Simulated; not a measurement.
Geometry relaxation of Dy2HgN2 (part 1 of 5)

System: Dy2HgN2 (I4/mmm, 5 atoms in the cell).
Method: DFT with PBE, PAW plane waves.

The structure is a generated one, with these elements put on the sites of a known structure type; it need not be a known phase. The run did not end well.

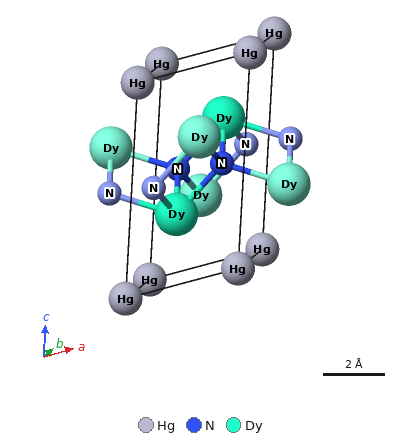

Fig. 1: The input geometry (ball-and-stick view of the cell of the calculation, seen slightly off an axis; neighbours outside the cell are drawn fainter).

### Input
```yaml
crystal:
  lattice:
    - [0.0, 3.97920435, 0.0]
    - [3.97920435, 0.0, 0.0]
    - [1.98960217, 1.98960217, -6.64991039]
  atoms:
    - { symbol: Hg, position: [0.0, 0.0, 0.0] }
    - { symbol: "N", position: [0.25, 0.75, 0.5] }
    - { symbol: "N", position: [0.75, 0.25, 0.5] }
    - { symbol: Dy, position: [0.344, 0.344, 0.312], spin: 5, spin_axis: [0.27554, 0.27554, -0.92095] }
    - { symbol: Dy, position: [0.656, 0.656, 0.688], spin: -5, spin_axis: [0.27554, 0.27554, -0.92095] }
  symmetry: { detect: false }
kpoints:
  mp_grid: { grid: [5, 5, 5], shift: [0, 0, 0] }
magnetization:
  noncollinear: true
  spin_orbit: false
scf:
  occupations: { method: fermi_dirac }
  lower_state_search: "off"
hamiltonian:
  pseudopotentials: { kind: paw }
  xc: pbe
basis:
  ecutwfc: 420
  fft_grid_basis: typed
relax:
  max_steps: 60
  cell: { p_target: 0.0 }
  f_tol: 0.03
output:
  forces: true
  stress: true
  eigenvalues: true
  bader: true
  populations: true
  elf: true
  write_potential: true
  volumetric_format: npy
  dos:
    e_range: [-12, 8]
    de: 0.05
    projected: { site_lists: { Dy: [Dy], Hg: [Hg], "N": ["N"] } }
    method: { smearing: { sigma: 0.1, scheme: gaussian } }
  write_density: true
checkpoint:
  read: saved_state
```

Hardware: 2 threads of an x86-64 CPU, shared host.

Launched with:
```bash
dft run input.yaml --threads 2 --pin off --max-ram 3584MiB --backend cpu --events-out ev --progress --plain --runs-dir out
```

### What the program printed
```
Warning: checkpoint.read: basis.xc_grid differs: saved 1, current 2 (points along each axis for each point of the dense box; where the key is left out runs that use forces, runs that use the stress, dielectric runs by a finite field, finite-displacement phonons, runs of phonons.displacement_patterns under a GGA or a meta-GGA, phonons by method: dfpt, dielectric runs by the response, runs on support functions, runs on PAW files under a meta-GGA or a hybrid on one, runs at kind: all_electron or under a hybrid on a GGA, runs under a text's formulas of a gradient, and runs on PAW files that evaluate rPW86 or Becke's exchange or LYP's correlation can take a finer level, which can go by the root key accuracy; a number is taken as typed: the saved number, typed, holds this deck to the state's level, where the deck is accepted there); the SCF iterates at this deck's level from the saved density; a trajectory continued from that state goes on on another energy surface; basis.xc_grid: 1, typed and accepted, keeps it on the saved one
Dy: projections on atomic orbitals take those of the free atom [Kr 4d10] 4f10 5s2 5p6 5d0 6s2, of charge +0.00 (hamiltonian.pseudopotentials.projection_atoms); the dataset's partial waves leave at most 3.1e-4 of an orbital's norm unspanned inside its sphere
band count auto-derived: 90, from the close of a first SCF at 84 (N_el = 70.0; filled up to band 70; 84 by the electrons, moments and atoms)
the start keeps a symmetry that the run doesn't impose, so 5 atoms are moved at random by 1.00e-2 Å, to let the relaxation leave a saddle point. relax.escape_saddle: false keeps them in place
Engine: dft, x86_64-unknown-linux-gnu
Pseudopotentials: kind: paw
Pseudopotential: Hg, paw, valence charge 20, recommended cutoff 420 eV (normal), Hg.paw
Pseudopotential: N, paw, valence charge 5, recommended cutoff 420 eV (normal), N.paw
Pseudopotential: Dy, paw, valence charge 20, recommended cutoff 420 eV (normal), Dy.paw
Functional definition: PBE
  parameter kappa = 0.804
  parameter beta = 0.06672455060314922
  exchange = pbe_x(kappa = kappa, mu = beta*pi^2/3)
  correlation = pbe_c(beta = beta)
Crystal: 5 atoms, lattice volume = 105.295 Å³
Basis set: ecut = 420 eV, 2051 PW (Γ), exchange–correlation on 54×54×100 points (8 copies of the dense FFT grid, shifted against one another)
Bands: 84, of which v1, the nominal top of the filled ones, is band 70 counted from 1 (69 counted from 0)
Symmetry: 1 space group operations
k-points: 125
Non-local potential: Hg, projectors of the file, l = 0: 3, l = 1: 2, l = 2: 2, l = 3: 1
Non-local potential: N, projectors of the file, l = 0: 2, l = 1: 2, l = 2: 1
Non-local potential: Dy, projectors of the file, l = 0: 3, l = 1: 2, l = 2: 2, l = 3: 3
PAW form: soft (Blöchl's): semilocal exchange-correlation on the pseudo side does not see the compensation charge
PAW one-centre angular grid: Hg, 590 points (default); XC on its mesh's 2891 points in the sphere
PAW one-centre angular grid: N, 110 points (default); XC on its mesh's 2557 points in the sphere
PAW one-centre angular grid: Dy, 590 points (default); XC on its mesh's 2849 points in the sphere
Initial density: read from a saved state, or passed on in memory by an earlier SCF of this step, an earlier step, the calling program or the single point that the run made first
Starting moments: Σ|m| = 10 μB on 2 of 5 sites; this step starts from the density that it was given
Initial wavefunctions: pseudopotential atomic-orbital guess
Functional: x = pbe(κ = 0.804, μ = 0.2195149727645171), c = pbe(β = 0.06672455060314922)
iter 1 solved again at ethr=7.34e-5 eV; its pass at ethr=1.00e-1 eV (dr2=5.14e-2 eV) is discarded
```

Time and hardware: the run behind this (5 atoms in its input) was stopped at its time limit after 39 min of wall time on 2 threads (processor not recorded). The program was a development build.
